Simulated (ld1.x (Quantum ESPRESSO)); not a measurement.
Ca: pseudopotential generation

- system: calcium (Ca, Z = 20), core [Ar], reference valence 3d0 4s2 4p0, valence charge 2.
- method: ultrasoft potential, PBEsol, fully relativistic, made with ld1.x (Quantum ESPRESSO) 7.5

Input file:
```
 &input
   title='Ca', zed=20., rel=2, dft='PBESOL', iswitch=3,
   config='[Ar] 3d0 4s2 4p0', rel_dist='average',
   nld=5, rlderiv=4.20, eminld=-2.0, emaxld=5.0, deld=0.02
 /
 &inputp
   pseudotype=3, tm=.true., lloc=-1, rcloc=2.25,
   nlcc=.false.,
   which_augfun='PSQ', rmatch_augfun=2.70,
   file_pseudopw='Ca.UPF', file_wfcaegen='ae.wfc', file_wfcncgen='nc.wfc', file_beta='beta', file_chi='chi', file_wfcusgen='us.wfc'
 /
6
4S  1  0   2.00   0.00  2.45  2.65  0.0
4S  1  0   0.00   1.75  2.45  2.65  0.0
4P  2  1   0.00   0.00  3.65  3.85  0.0
4P  2  1   0.00   2.40  3.65  3.85  0.0
3D  3  2   0.00   0.00  2.40  2.65  0.0
3D  3  2   0.00   2.65  2.40  2.65  0.0
 &test
   configts(1)='3d0 4s2 4p0'
 /
```

Launched with:
```bash
ld1.x < Ca.in > Ca.out
```

The program's output:
```
     Program LD1 v.7.5
     --------------------------- All-electron run ----------------------------

     Ca
     dirac relativistic calculation

     atomic number is 20.00
     dft =PBESOL   lsd =0 sic =0 latt =0  beta=0.20 tr2=1.0E-14
     Exchange-correlation= PBESOL
                           (   1   4  10   8   0   0   0)
     mesh =1169 r(mesh) =  99.90979 a.u. xmin = -7.00 dx = 0.01250
     1 Ry =  13.60569312 eV, c = 137.03599908

     n l j   nl                  e(Ry)          e(Ha)          e(eV)
     Spin orbit split results
     1 0 0.5 1S 1( 2.00)      -289.8411      -144.9205     -3943.4888
     2 0 0.5 2S 1( 2.00)       -30.4054       -15.2027      -413.6869
     2 1 0.5 2P 1( 2.00)       -24.7579       -12.3790      -336.8487
     2 1 1.5 2P 1( 4.00)       -24.4875       -12.2437      -333.1688
     3 0 0.5 3S 1( 2.00)        -3.4509        -1.7255       -46.9525
     3 1 0.5 3P 1( 2.00)        -2.0729        -1.0364       -28.2027
     3 1 1.5 3P 1( 4.00)        -2.0446        -1.0223       -27.8180
     3 2 1.5 3D 1( 0.00)        -0.1446        -0.0723        -1.9676
     3 2 2.5 3D 1( 0.00)        -0.1434        -0.0717        -1.9507
     4 0 0.5 4S 1( 2.00)        -0.2767        -0.1383        -3.7645
     4 1 0.5 4P 1( 0.00)        -0.1028        -0.0514        -1.3981
     4 1 1.5 4P 1( 0.00)        -0.1015        -0.0507        -1.3803
     Averaged results
     1 0     1S 1( 2.00)      -289.8411      -144.9205     -3943.4888
     2 0     2S 1( 2.00)       -30.4054       -15.2027      -413.6869
     2 1     2P 1( 6.00)       -24.5776       -12.2888      -334.3954
     3 0     3S 1( 2.00)        -3.4509        -1.7255       -46.9525
     3 1     3P 1( 6.00)        -2.0540        -1.0270       -27.9463
     3 2     3D 1( 0.00)        -0.1439        -0.0719        -1.9575
     4 0     4S 1( 2.00)        -0.2767        -0.1383        -3.7645
     4 1     4P 1( 0.00)        -0.1019        -0.0509        -1.3863

     final scf error:  3.9E-15 reached in  23 iterations

     Etot =   -1358.946961 Ry,    -679.473480 Ha,  -18489.415317 eV

     Ekin =    1369.422207 Ry,     684.711104 Ha,   18631.938310 eV
     Encl =   -3230.903967 Ry,   -1615.451983 Ha,  -43958.687878 eV
     Eh   =     572.763299 Ry,     286.381650 Ha,    7792.841681 eV
     Exc  =     -70.228501 Ry,     -35.114250 Ha,    -955.507431 eV

     normalization and overlap integrals

     s(1S/1S) =  1.000000  <r> =   0.0769  <r2> =    0.0080  r(max) =   0.0506
     s(2S/2S) =  1.000000  <r> =   0.3646  <r2> =    0.1575  r(max) =   0.2987
     s(2P/2P) =  1.000000  <r> =   0.3263  <r2> =    0.1319  r(max) =   0.2446
     s(2P/2P) =  1.000000  <r> =   0.3288  <r2> =    0.1338  r(max) =   0.2477
     s(3S/3S) =  1.000000  <r> =   1.1570  <r2> =    1.5459  r(max) =   0.9918
     s(3P/3P) =  1.000000  <r> =   1.2667  <r2> =    1.8952  r(max) =   1.0427
     s(3P/3P) =  1.000000  <r> =   1.2747  <r2> =    1.9192  r(max) =   1.0558
     s(3D/3D) =  1.000000  <r> =   2.3595  <r2> =    7.8396  r(max) =   1.2735
     s(3D/3D) =  1.000000  <r> =   2.3682  <r2> =    7.8994  r(max) =   1.2735
     s(4S/4S) =  1.000000  <r> =   4.0112  <r2> =   18.4485  r(max) =   3.3763
     s(4P/4P) =  1.000000  <r> =   5.3425  <r2> =   33.2424  r(max) =   4.3352
     s(4P/4P) =  1.000000  <r> =   5.3700  <r2> =   33.5848  r(max) =   4.3897

     ------------------------ End of All-electron run ------------------------

     --------------------- Generating US pseudopotential ---------------------

      Generating local potential from pseudized AE potential:
      Matching radius rcloc =   2.2500

      Local pseudo, rcloc= 2.235 Estimated cut-off energy=     4.96 Ry

     Fully relativistic calculation: |psi|^2

     Wfc 4S LC norm =  0.99998338 SC norm =  0.00001563 missing  0.00000099

     Wfc 4P LC norm =  0.99999041 SC norm =  0.00000951 missing  0.00000008

     Wfc 4P LC norm =  0.99999048 SC norm =  0.00000769 missing  0.00000183

     Wfc 3D LC norm =  0.99994650 SC norm =  0.00005350 missing  0.00000001

     Wfc 3D LC norm =  0.99994678 SC norm =  0.00005248 missing  0.00000074
      Wfc-us  4S rcutus= 2.663  Estimated cut-off energy=    16.87 Ry
      Wfc-us  4S rcutus= 2.663  Estimated cut-off energy=     8.86 Ry
      Wfc-us  4P rcutus= 3.874  Estimated cut-off energy=     4.87 Ry
      Wfc-us  4P rcutus= 3.874  Estimated cut-off energy=     4.87 Ry
      Wfc-us  4P rcutus= 3.874  Estimated cut-off energy=     4.66 Ry
      Wfc-us  4P rcutus= 3.874  Estimated cut-off energy=    11.23 Ry
      Wfc-us  3D rcutus= 2.663  Estimated cut-off energy=    16.12 Ry
      Wfc-us  3D rcutus= 2.663  Estimated cut-off energy=    16.12 Ry
      Wfc-us  3D rcutus= 2.663  Estimated cut-off energy=    16.47 Ry
      Wfc-us  3D rcutus= 2.663  Estimated cut-off energy=    16.46 Ry

     Q pseudized with Bessel functions
     Expected ecutrho=      64.6531 due to l1=  2   l2=  2

       Warning: n=1, l=0 expected 0 nodes, found 1
       Setting wfc to zero for this iteration
       (This warning will only be printed once per wavefunction)

       Zero norm: self consistency problem; state:  3 (l=  0, j=0.5)

     ------------------- End of pseudopotential generation -------------------

     --------------------------- All-electron run ----------------------------

     Ca
     dirac relativistic calculation

     atomic number is 20.00
     dft =PBESOL   lsd =0 sic =0 latt =0  beta=0.20 tr2=1.0E-14
     Exchange-correlation= PBESOL
                           (   1   4  10   8   0   0   0)
     mesh =1169 r(mesh) =  99.90979 a.u. xmin = -7.00 dx = 0.01250
     1 Ry =  13.60569312 eV, c = 137.03599908

     n l j   nl                  e(Ry)          e(Ha)          e(eV)
     Spin orbit split results
     1 0 0.5 1S 1( 2.00)      -289.8411      -144.9205     -3943.4888
     2 0 0.5 2S 1( 2.00)       -30.4054       -15.2027      -413.6869
     2 1 0.5 2P 1( 2.00)       -24.7579       -12.3790      -336.8487
     2 1 1.5 2P 1( 4.00)       -24.4875       -12.2437      -333.1688
     3 0 0.5 3S 1( 2.00)        -3.4509        -1.7255       -46.9525
     3 1 0.5 3P 1( 2.00)        -2.0729        -1.0364       -28.2027
     3 1 1.5 3P 1( 4.00)        -2.0446        -1.0223       -27.8180
     3 2 1.5 3D 1( 0.00)        -0.1446        -0.0723        -1.9676
     3 2 2.5 3D 1( 0.00)        -0.1434        -0.0717        -1.9507
     4 0 0.5 4S 1( 2.00)        -0.2767        -0.1383        -3.7645
     4 1 0.5 4P 1( 0.00)        -0.1028        -0.0514        -1.3981
     4 1 1.5 4P 1( 0.00)        -0.1015        -0.0507        -1.3803
     Averaged results
     1 0     1S 1( 2.00)      -289.8411      -144.9205     -3943.4888
     2 0     2S 1( 2.00)       -30.4054       -15.2027      -413.6869
     2 1     2P 1( 6.00)       -24.5776       -12.2888      -334.3954
     3 0     3S 1( 2.00)        -3.4509        -1.7255       -46.9525
     3 1     3P 1( 6.00)        -2.0540        -1.0270       -27.9463
     3 2     3D 1( 0.00)        -0.1439        -0.0719        -1.9575
     4 0     4S 1( 2.00)        -0.2767        -0.1383        -3.7645
     4 1     4P 1( 0.00)        -0.1019        -0.0509        -1.3863

     final scf error:  3.9E-15 reached in  23 iterations

     Etot =   -1358.946961 Ry,    -679.473480 Ha,  -18489.415317 eV

     Ekin =    1369.422207 Ry,     684.711104 Ha,   18631.938310 eV
     Encl =   -3230.903967 Ry,   -1615.451983 Ha,  -43958.687878 eV
     Eh   =     572.763299 Ry,     286.381650 Ha,    7792.841681 eV
     Exc  =     -70.228501 Ry,     -35.114250 Ha,    -955.507431 eV

     normalization and overlap integrals

     s(1S/1S) =  1.000000  <r> =   0.0769  <r2> =    0.0080  r(max) =   0.0506
     s(2S/2S) =  1.000000  <r> =   0.3646  <r2> =    0.1575  r(max) =   0.2987
     s(2P/2P) =  1.000000  <r> =   0.3263  <r2> =    0.1319  r(max) =   0.2446
     s(2P/2P) =  1.000000  <r> =   0.3288  <r2> =    0.1338  r(max) =   0.2477
     s(3S/3S) =  1.000000  <r> =   1.1570  <r2> =    1.5459  r(max) =   0.9918
     s(3P/3P) =  1.000000  <r> =   1.2667  <r2> =    1.8952  r(max) =   1.0427
     s(3P/3P) =  1.000000  <r> =   1.2747  <r2> =    1.9192  r(max) =   1.0558
     s(3D/3D) =  1.000000  <r> =   2.3595  <r2> =    7.8396  r(max) =   1.2735
     s(3D/3D) =  1.000000  <r> =   2.3682  <r2> =    7.8994  r(max) =   1.2735
     s(4S/4S) =  1.000000  <r> =   4.0112  <r2> =   18.4485  r(max) =   3.3763
     s(4P/4P) =  1.000000  <r> =   5.3425  <r2> =   33.2424  r(max) =   4.3352
     s(4P/4P) =  1.000000  <r> =   5.3700  <r2> =   33.5848  r(max) =   4.3897

     ------------------------ End of All-electron run ------------------------

     Computing logarithmic derivative in   4.20190

 %%%%%%%%%%%%%%%%%%%%%%%%%%%%%%%%%%%%%%%%%%%%%%%%%%%%%%%%%%%%%%%%%%%%%%%%%%%%%%
     Error in routine chargeps (1):
     negative rho
 %%%%%%%%%%%%%%%%%%%%%%%%%%%%%%%%%%%%%%%%%%%%%%%%%%%%%%%%%%%%%%%%%%%%%%%%%%%%%%

     stopping ...
```

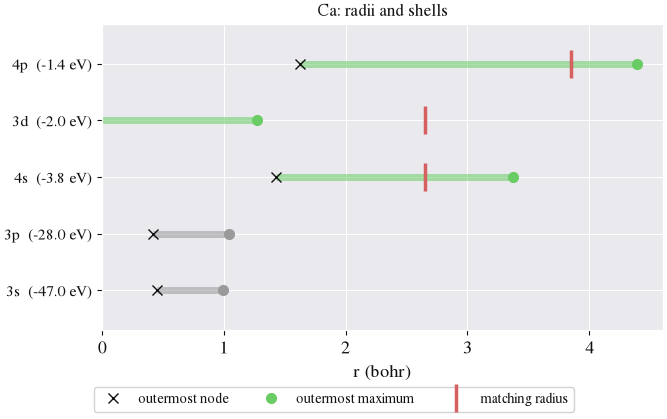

**Figure 1.** Outer shells of the all-electron reference atom: each bar runs from the outermost node (or the nucleus) to the outermost maximum of u(r); the tick is the radius chosen for the pseudo-wave. Shells without a tick have no pseudo-wave of their own. Levels, nodes and maxima are from ld1.x, scalar-relativistic.

- Radii against the shells: 4s: 2.65 bohr, between node and maximum; 3d: 2.65 bohr, outside the maximum; 4p: 3.85 bohr, between node and maximum.

Outcome:

- outcome: ended with an error
- hardware: 1 CPU thread, shared host
- wall time: 0.57 s

Diagnosis:

The generator stopped with the message “chargeps: negative rho”. In words: the spherical valence density built from the smooth waves and the augmentation charge turned negative at some radius.
